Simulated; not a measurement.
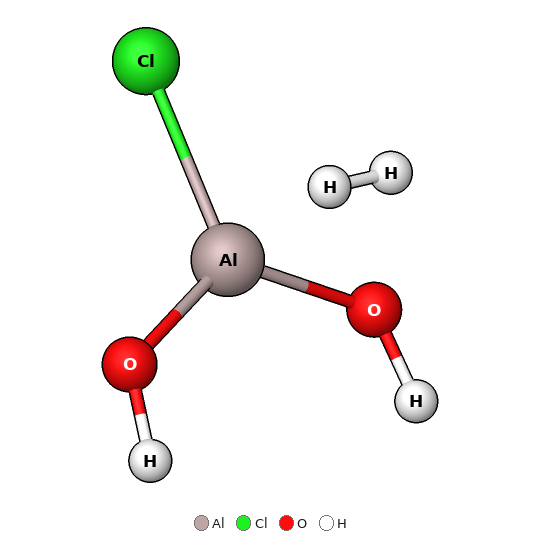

Harmonic vibrations computed with RKS PBE0-D4/def2-TZVP at a stationary point of the same level.

Is this a minimum or a saddle point?

A minimum: no imaginary frequency, and the lowest mode lies at 107 cm⁻¹.

List the wavenumbers.

18 modes: 107, 189, 205, 233, 239, 239, 253, 307, 329, 501, 565, 625, 695, 844, 933, 3975, 3978, 4292 cm⁻¹.

Timing: the PBE0-D4/def2-TZVP vibrational analysis behind this (8 atoms in its input) took 1.9 min on 4 threads of Intel Xeon at 2.5 GHz. The host was shared, and the program was a development build.
